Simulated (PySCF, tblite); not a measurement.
# C₄H₈N₂O: tautomers

What do calculations give for the tautomers of C₄H₈N₂O (`CN(C=O)CC=N`)?

Programs: tblite 0.8.0 and PySCF 2.14.0, with routines of our own; each step states its level. All values are computed. Atoms count from 0.

## (1) The starting structure

15 atoms, charge 0, multiplicity 1; geometry from: start built from the parent or by distance geometry.

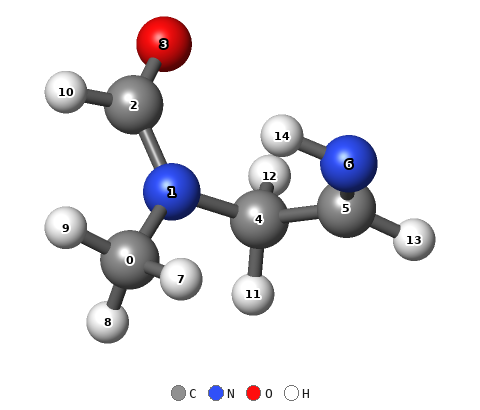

The starting geometry (carbon grey, nitrogen blue, oxygen red, hydrogen white).

## (2) Optimising the geometry with GFN2-xTB

Job settings and geometry (Å):

```
{"job": {"kind": "relax", "xc": "GFN2-xTB", "basis": "xTB"}, "charge": 0, "multiplicity": 1}
C     -0.927000    -1.334000    -0.156700
N     -0.563300     0.076700    -0.252100
C     -1.400700     1.073300     0.129800
O     -1.172200     2.292200     0.052200
C      0.769800     0.389400    -0.733200
C      1.846800     0.240000     0.295700
N      1.633600     0.075000     1.557500
H     -0.209000    -1.866500     0.464100
H     -0.948800    -1.751200    -1.163900
H     -1.947100    -1.435000     0.296200
H     -2.399900     0.706500     0.478000
H      0.993600    -0.275700    -1.585900
H      0.798200     1.427000    -1.093400
H      2.907500     0.297800    -0.058900
H      0.609700     0.100400     1.726900
```

The run is started by

```bash
$ OMP_NUM_THREADS=1 python redox_run.py task.json out
```

One launch serves the whole session: the jobs run in the order shown.

Standard output:

```text
step      E/eV     max force
  0    -612.68450    2.632
  1    -612.76413    2.791
  2    -612.84460    0.452
  3    -612.85653    0.329
  4    -612.87400    0.386
  5    -612.87788    0.342
  6    -612.88326    0.249
  7    -612.89329    0.184
  8    -612.89531    0.138
  9    -612.89705    0.088
 10    -612.89788    0.090
 11    -612.89889    0.087
 12    -612.89965    0.082
 13    -612.90050    0.076
 14    -612.90123    0.077
 15    -612.90167    0.044
 16    -612.90186    0.040
 17    -612.90197    0.036
 18    -612.90209    0.037
 19    -612.90222    0.033
 20    -612.90231    0.023
 21    -612.90238    0.022
 22    -612.90246    0.029
 23    -612.90256    0.029
 24    -612.90267    0.024
 25    -612.90278    0.028
 26    -612.90294    0.033
 27    -612.90315    0.045
 28    -612.90337    0.037
 29    -612.90354    0.032
 30    -612.90366    0.031
 31    -612.90378    0.035
 32    -612.90389    0.036
 33    -612.90397    0.021
 34    -612.90402    0.021
 35    -612.90407    0.024
 36    -612.90414    0.024
 37    -612.90421    0.022
 38    -612.90427    0.018
 39    -612.90431    0.023
 40    -612.90437    0.026
 41    -612.90443    0.027
 42    -612.90448    0.022
 43    -612.90451    0.016
 44    -612.90454    0.018
 45    -612.90457    0.019
 46    -612.90461    0.019
 47    -612.90464    0.017
 48    -612.90467    0.014
 49    -612.90470    0.015
 50    -612.90473    0.015
 51    -612.90476    0.013
 52    -612.90478    0.013
 53    -612.90481    0.020
 54    -612.90486    0.026
 55    -612.90493    0.029
 56    -612.90500    0.023
 57    -612.90505    0.015
 58    -612.90509    0.014
 59    -612.90511    0.013
 60    -612.90512    0.010
```

The steps of the relaxation: (not every step is listed)

| step | energy from step 0 (eV) | largest force (eV/Å) |
| --- | --- | --- |
| 0 | 0.0000 | 2.6317 |
| 1 | -0.0796 | 2.7907 |
| 2 | -0.1601 | 0.4523 |
| 3 | -0.1720 | 0.3293 |
| 4 | -0.1895 | 0.3856 |
| 5 | -0.1934 | 0.3415 |
| 6 | -0.1988 | 0.2491 |
| 7 | -0.2088 | 0.1845 |
| 8 | -0.2108 | 0.1375 |
| 12 | -0.2151 | 0.0820 |
| 16 | -0.2174 | 0.0402 |
| 20 | -0.2178 | 0.0234 |
| 24 | -0.2182 | 0.0238 |
| 28 | -0.2189 | 0.0371 |
| 32 | -0.2194 | 0.0361 |
| 36 | -0.2196 | 0.0243 |
| 40 | -0.2199 | 0.0256 |
| 44 | -0.2200 | 0.0184 |
| 48 | -0.2202 | 0.0145 |
| 52 | -0.2203 | 0.0133 |
| 55 | -0.2204 | 0.0289 |
| 56 | -0.2205 | 0.0235 |
| 57 | -0.2206 | 0.0149 |
| 58 | -0.2206 | 0.0136 |
| 59 | -0.2206 | 0.0127 |
| 60 | -0.2206 | 0.0098 |

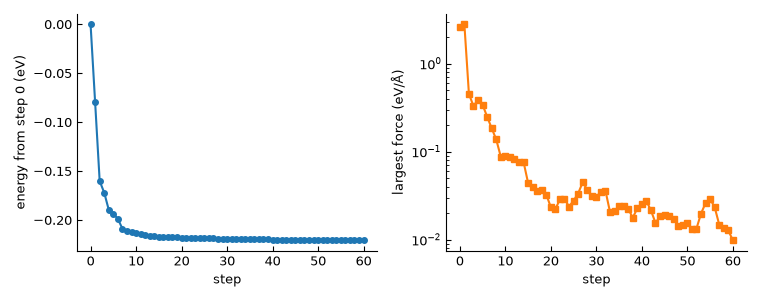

Energy and largest force along the relaxation.

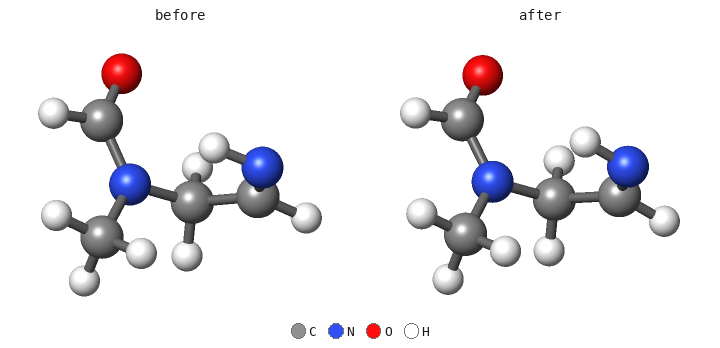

The geometry before (left) and after (right).

Distances of close pairs at the start and the end, largest changes first:

| bond | before (Å) | after (Å) | change (Å) |
| --- | --- | --- | --- |
| C5–N6 | 1.290 | 1.250 | -0.040 |
| C2–O3 | 1.243 | 1.207 | -0.035 |
| C5–H13 | 1.120 | 1.086 | -0.034 |
| C0–H9 | 1.121 | 1.088 | -0.032 |
| C0–N1 | 1.460 | 1.440 | -0.020 |
| N6–H14 | 1.038 | 1.021 | -0.017 |
| C2–H10 | 1.120 | 1.106 | -0.014 |
| C4–C5 | 1.497 | 1.511 | +0.014 |

The next job starts from the end point, and lists it.

## (3) Vibrational analysis with GFN2-xTB

Job settings and geometry (Å):

```
{"job": {"kind": "ir", "xc": "GFN2-xTB", "basis": "xTB"}, "charge": 0, "multiplicity": 1}
C     -0.918251    -1.312478    -0.157253
N     -0.576783     0.083950    -0.242495
C     -1.430485     1.077878     0.063292
O     -1.184111     2.255892    -0.033242
C      0.746748     0.405787    -0.728949
C      1.821506     0.196137     0.311857
N      1.686837     0.071406     1.548087
H     -0.184981    -1.847537     0.450594
H     -0.935098    -1.761821    -1.154641
H     -1.902038    -1.424992     0.294258
H     -2.404820     0.697565     0.422212
H      0.970960    -0.187023    -1.621761
H      0.741897     1.468034    -1.001917
H      2.834156     0.161094    -0.079909
H      0.725634     0.132087     1.886043
```

Standard output:

```text
mode    cm-1     km/mol
  1      55.2      4.19
  2     115.9      2.30
  3     141.2      2.34
  4     151.3      2.80
  5     248.2      1.60
  6     283.0     19.95
  7     329.2     24.45
  8     372.7      4.11
  9     595.0      6.00
 10     661.1      3.33
 11     666.3      6.55
 12     861.2      2.90
 13     919.0      7.53
 14     940.9     12.41
 15     987.6     27.43
 16    1065.0     40.24
 17    1085.7     33.37
 18    1110.7      1.44
 19    1149.4     21.48
 20    1168.5     84.19
 21    1252.6     41.26
 22    1296.2      2.98
 23    1334.9     61.63
 24    1373.2      7.47
 25    1399.8     16.90
 26    1403.4     27.08
 27    1434.7     28.79
 28    1465.0      8.83
 29    1492.1     13.60
 30    1747.5    314.67
 31    1759.1    496.79
 32    2775.5    144.09
 33    2932.9      7.99
 34    2938.4     24.80
 35    2950.6     28.67
 36    2982.1     25.18
 37    3007.8     44.71
 38    3032.8     20.22
 39    3301.0     13.70
ZPE 315.734  H(298)-E 339.551  G(298)-E 231.048 kJ/mol  S 363.92 J/(mol K)
```

The strongest bands and the atoms that carry them (share of the mass-weighted mode):

| cm⁻¹ | km/mol | atoms |
| --- | --- | --- |
| 1065 | 40.2 | H9 38 %, C0 17 %, H7 14 %, H8 11 % |
| 1168 | 84.2 | H14 45 %, H13 27 % |
| 1253 | 41.3 | N1 51 %, H12 15 % |
| 1335 | 61.6 | H13 52 %, H14 23 %, C5 12 % |
| 1748 | 314.7 | C5 45 %, N6 31 %, C2 14 % |
| 1759 | 496.8 | C2 48 %, O3 26 %, C5 13 % |
| 2776 | 144.1 | H10 94 % |
| 3008 | 44.7 | H13 93 % |

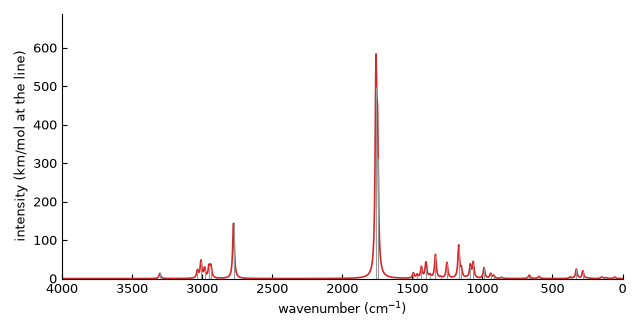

The infrared spectrum from these modes, unscaled. Lines are broadened to a width of 14 cm⁻¹ (Lorentzian).

## (4) Geometry optimisation at PBE0-D3(BJ)/def2-SVP

The job, as its differences from that of step 3:

```diff
@@ -1,2 +1,2 @@
-{"job": {"kind": "ir", "xc": "GFN2-xTB", "basis": "xTB"}, "charge": 0, "multiplicity": 1}
+{"job": {"xc": "PBE0", "basis": "def2-SVP", "d3": "d3bj", "grid": 1, "kind": "geom"}, "charge": 0, "multiplicity": 1}
 C     -0.918251    -1.312478    -0.157253
```

Standard output:

```text
step   0  E = -341.31704557  max force = 0.023060
step   1  E = -341.31925242  max force = 0.003057
step   2  E = -341.31930284  max force = 0.000425
step   3  E = -341.31930900  max force = 0.000425
optimisation converged
```

Wall time 48 s (1 thread of Intel Xeon Platinum 8259CL at 2.50GHz, shared host); peak memory 0.62 GiB.

Relaxation path:

| step | energy from step 0 (eV) | largest force component (eV/Å) |
| --- | --- | --- |
| 0 | 0.0000 | 1.1858 |
| 1 | -0.0601 | 0.1572 |
| 2 | -0.0614 | 0.0219 |
| 3 | -0.0616 | 0.0219 |

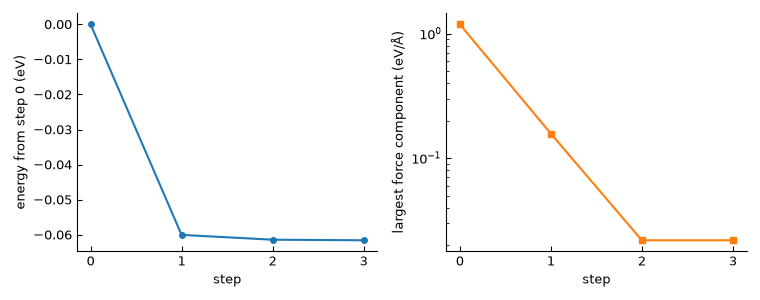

Energy and force, step by step.

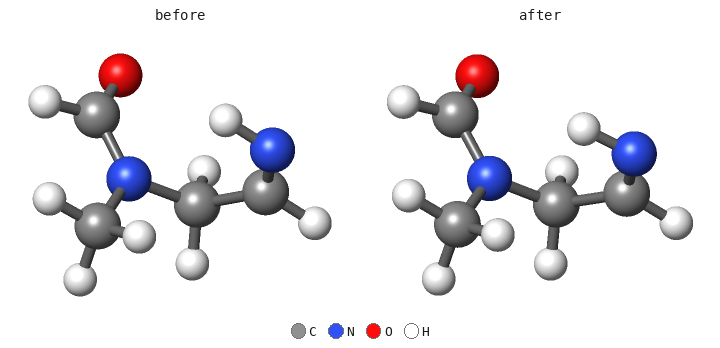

Before and after, at one scale.

Close pairs (by a distance rule), those that changed most:

| bond | before (Å) | after (Å) | change (Å) |
| --- | --- | --- | --- |
| N1–C2 | 1.345 | 1.365 | +0.020 |
| C5–H13 | 1.086 | 1.104 | +0.018 |
| C5–N6 | 1.250 | 1.264 | +0.014 |
| C0–H9 | 1.088 | 1.099 | +0.011 |
| C2–H10 | 1.106 | 1.117 | +0.011 |
| C0–H8 | 1.094 | 1.104 | +0.010 |
| C4–H11 | 1.095 | 1.105 | +0.010 |
| C0–H7 | 1.092 | 1.102 | +0.009 |

The final coordinates are the input of the step that follows.

| at the end point | value |
| --- | --- |
| point group (found at 0.08 Å tolerance) | C1 |
| rotational constants (GHz, main isotopes) | 3.662, 2.125, 1.682 |
| dipole moment (D) | 3.95 |

## (5) Harmonic vibrations (C4H8N2O): PBE0-D3(BJ)/def2-SVP

Job settings and geometry (Å):

```
{"job": {"xc": "PBE0", "basis": "def2-SVP", "d3": "d3bj", "grid": 2, "kind": "hessian"}, "charge": 0, "multiplicity": 1}
C     -0.924159    -1.310451    -0.103481
N     -0.558570     0.079600    -0.204605
C     -1.444425     1.081657     0.070072
O     -1.222713     2.260936    -0.062962
C      0.741624     0.414598    -0.723078
C      1.859569     0.219103     0.275837
N      1.747240     0.035611     1.521307
H     -0.211913    -1.867542     0.525895
H     -0.956219    -1.792362    -1.096084
H     -1.921530    -1.393330     0.351058
H     -2.419464     0.683243     0.440633
H      0.954788    -0.172901    -1.633796
H      0.715993     1.477922    -1.016590
H      2.875500     0.259584    -0.154865
H      0.750480     0.036573     1.777157
```

Standard output:

```text
coarse grid: 12520 points
cycle   1  E = -341.1117963447  dE =  9.883e-01  |g| = 8.641e-01  |ddm| = 3.991e+00
cycle   2  E = -340.4497240094  dE =  6.621e-01  |g| = 1.975e+00  |ddm| = 3.058e+00
cycle   3  E = -341.2678582730  dE = -8.181e-01  |g| = 1.457e-01  |ddm| = 2.328e+00
cycle   4  E = -341.2699421186  dE = -2.084e-03  |g| = 1.191e-01  |ddm| = 2.472e-01
cycle   5  E = -341.2728518709  dE = -2.910e-03  |g| = 2.972e-02  |ddm| = 1.085e-01
cycle   6  E = -341.2730545904  dE = -2.027e-04  |g| = 7.607e-03  |ddm| = 3.192e-02
cycle   7  E = -341.2730656080  dE = -1.102e-05  |g| = 3.109e-03  |ddm| = 8.016e-03
cycle   8  E = -341.2730675859  dE = -1.978e-06  |g| = 6.482e-04  |ddm| = 2.827e-03
final grid: 121000 points
cycle   9  E = -341.3193174146  dE = -1.586e-05  |g| = 1.128e-02  |ddm| = 2.768e-02
cycle  10  E = -341.3192480517  dE =  6.936e-05  |g| = 2.170e-02  |ddm| = 2.829e-02
cycle  11  E = -341.3193439653  dE = -9.591e-05  |g| = 2.438e-03  |ddm| = 1.998e-02
cycle  12  E = -341.3193452840  dE = -1.319e-06  |g| = 2.111e-04  |ddm| = 2.299e-03
cycle  13  E = -341.3193452892  dE = -5.190e-09  |g| = 1.600e-04  |ddm| = 3.427e-04
cycle  14  E = -341.3193452947  dE = -5.520e-09  |g| = 3.831e-05  |ddm| = 1.647e-04
cycle  15  E = -341.3193452950  dE = -3.248e-10  |g| = 1.019e-05  |ddm| = 4.790e-05
cycle  16  E = -341.3193452950  dE = -2.365e-11  |g| = 1.851e-06  |ddm| = 1.119e-05
converged SCF energy = -341.3193452950

mode    cm-1
  1      65.8
  2     156.1
  3     166.2
  4     184.8
  5     275.4
  6     314.1
  7     361.1
  8     390.5
  9     627.4
 10     694.8
 11     722.7
 12     876.9
 13     969.9
 14    1026.6
 15    1040.1
 16    1088.7
 17    1143.8
 18    1155.2
 19    1218.0
 20    1221.1
 21    1332.8
 22    1369.9
 23    1407.9
 24    1412.7
 25    1416.5
 26    1442.0
 27    1453.4
 28    1463.9
 29    1518.4
 30    1786.5
 31    1861.6
 32    2974.4
 33    3038.5
 34    3050.9
 35    3103.0
 36    3117.5
 37    3121.5
 38    3167.0
 39    3445.6
ZPE 330.069  H(298)-E 352.718  G(298)-E 246.766 kJ/mol  S 355.37 J/(mol K)
```

Run time: 9.8 min. Hardware: 1 thread of Intel Xeon Platinum 8259CL at 2.50GHz, shared host; peak memory 1.9 GiB.

Zero-point energy 330.07 kJ/mol (xTB gave 315.73).

## (6) Single point (C4H8N2O): B3LYP-D3(BJ)/def2-TZVP

Geometry: PBE0-D3(BJ)/def2-SVP.

The job, as its differences from that of step 5:

```diff
@@ -1,2 +1,2 @@
-{"job": {"xc": "PBE0", "basis": "def2-SVP", "d3": "d3bj", "grid": 2, "kind": "hessian"}, "charge": 0, "multiplicity": 1}
+{"job": {"kind": "sp", "xc": "B3LYP", "basis": "def2-TZVP", "d3": "d3bj", "grid": 2}, "charge": 0, "multiplicity": 1}
 C     -0.924159    -1.310451    -0.103481
```

Standard output:

```text
coarse grid: 12520 points
cycle   1  E = -341.9381450026  dE =  9.921e-01  |g| = 9.533e-01  |ddm| = 2.881e+00
cycle   2  E = -341.0258679079  dE =  9.123e-01  |g| = 2.290e+00  |ddm| = 4.042e+00
cycle   3  E = -342.1080991327  dE = -1.082e+00  |g| = 2.275e-01  |ddm| = 3.461e+00
cycle   4  E = -342.1145058940  dE = -6.407e-03  |g| = 1.663e-01  |ddm| = 3.091e-01
cycle   5  E = -342.1197704226  dE = -5.265e-03  |g| = 4.787e-02  |ddm| = 1.218e-01
cycle   6  E = -342.1202549281  dE = -4.845e-04  |g| = 1.341e-02  |ddm| = 3.682e-02
cycle   7  E = -342.1202886421  dE = -3.371e-05  |g| = 5.319e-03  |ddm| = 1.149e-02
cycle   8  E = -342.1202941530  dE = -5.511e-06  |g| = 1.001e-03  |ddm| = 3.681e-03
final grid: 121000 points
cycle   9  E = -342.1113159469  dE = -6.598e-05  |g| = 7.380e-03  |ddm| = 8.116e-02
cycle  10  E = -342.1112919963  dE =  2.395e-05  |g| = 1.311e-02  |ddm| = 1.422e-02
cycle  11  E = -342.1113263670  dE = -3.437e-05  |g| = 2.866e-03  |ddm| = 9.985e-03
cycle  12  E = -342.1113279201  dE = -1.553e-06  |g| = 2.831e-04  |ddm| = 2.303e-03
cycle  13  E = -342.1113279275  dE = -7.451e-09  |g| = 2.228e-04  |ddm| = 3.455e-04
cycle  14  E = -342.1113279376  dE = -1.006e-08  |g| = 5.084e-05  |ddm| = 1.583e-04
cycle  15  E = -342.1113279381  dE = -4.950e-10  |g| = 2.037e-05  |ddm| = 4.964e-05
converged SCF energy = -342.1113279381
```

Wall time 32 s (1 thread of Intel Xeon Platinum 8259CL at 2.50GHz, shared host); peak memory 0.78 GiB.

## (7) Single point (C₄H₈N₂O): B3LYP-D3(BJ)/def2-TZVP in ethanol

Geometry: PBE0-D3(BJ)/def2-SVP.

The job, as its differences from that of step 6:

```diff
@@ -1,2 +1,2 @@
-{"job": {"kind": "sp", "xc": "B3LYP", "basis": "def2-TZVP", "d3": "d3bj", "grid": 2}, "charge": 0, "multiplicity": 1}
+{"job": {"kind": "sp", "xc": "B3LYP", "basis": "def2-TZVP", "d3": "d3bj", "grid": 2, "solvent": "ethanol"}, "charge": 0, "multiplicity": 1}
 C     -0.924159    -1.310451    -0.103481
```

Standard output:

```text
final grid: 121000 points
cycle   1  E = -342.1267798789  dE = -1.371e-03  |g| = 9.186e-02  |ddm| = 4.265e-01
cycle   2  E = -342.1207066596  dE =  6.073e-03  |g| = 2.020e-01  |ddm| = 2.068e-01
cycle   3  E = -342.1284983571  dE = -7.792e-03  |g| = 8.570e-03  |ddm| = 1.303e-01
cycle   4  E = -342.1285087266  dE = -1.037e-05  |g| = 5.110e-03  |ddm| = 8.822e-03
cycle   5  E = -342.1285136113  dE = -4.885e-06  |g| = 1.354e-03  |ddm| = 4.233e-03
cycle   6  E = -342.1285139694  dE = -3.581e-07  |g| = 5.312e-04  |ddm| = 1.547e-03
cycle   7  E = -342.1285140256  dE = -5.624e-08  |g| = 1.433e-04  |ddm| = 5.115e-04
cycle   8  E = -342.1285140290  dE = -3.395e-09  |g| = 4.622e-05  |ddm| = 1.107e-04
converged SCF energy = -342.1285140290
```

Run time: 33 s. Hardware: 1 thread of Intel Xeon Platinum 8259CL at 2.50GHz, shared host; peak memory 0.87 GiB.

## (8) Single point (C₄H₈N₂O): B3LYP-D3(BJ)/def2-TZVP in dimethylsulfoxide

Geometry: PBE0-D3(BJ)/def2-SVP.

The job, as its differences from that of step 7:

```diff
@@ -1,2 +1,2 @@
-{"job": {"kind": "sp", "xc": "B3LYP", "basis": "def2-TZVP", "d3": "d3bj", "grid": 2, "solvent": "ethanol"}, "charge": 0, "multiplicity": 1}
+{"job": {"kind": "sp", "xc": "B3LYP", "basis": "def2-TZVP", "d3": "d3bj", "grid": 2, "solvent": "dimethylsulfoxide"}, "charge": 0, "multiplicity": 1}
 C     -0.924159    -1.310451    -0.103481
```

Standard output:

```text
final grid: 121000 points
cycle   1  E = -342.1272799931  dE = -1.488e-03  |g| = 9.401e-02  |ddm| = 4.379e-01
cycle   2  E = -342.1209681797  dE =  6.312e-03  |g| = 2.061e-01  |ddm| = 2.114e-01
cycle   3  E = -342.1290774726  dE = -8.109e-03  |g| = 8.724e-03  |ddm| = 1.329e-01
cycle   4  E = -342.1290880841  dE = -1.061e-05  |g| = 5.252e-03  |ddm| = 9.051e-03
cycle   5  E = -342.1290932491  dE = -5.165e-06  |g| = 1.398e-03  |ddm| = 4.429e-03
cycle   6  E = -342.1290936299  dE = -3.808e-07  |g| = 5.538e-04  |ddm| = 1.629e-03
cycle   7  E = -342.1290936912  dE = -6.133e-08  |g| = 1.467e-04  |ddm| = 5.347e-04
cycle   8  E = -342.1290936948  dE = -3.557e-09  |g| = 4.752e-05  |ddm| = 1.140e-04
converged SCF energy = -342.1290936948
```

Run time: 28 s. Hardware: 1 thread of Intel Xeon Platinum 8259CL at 2.50GHz, shared host; peak memory 0.87 GiB.

(Continued in part 2 of 2.)
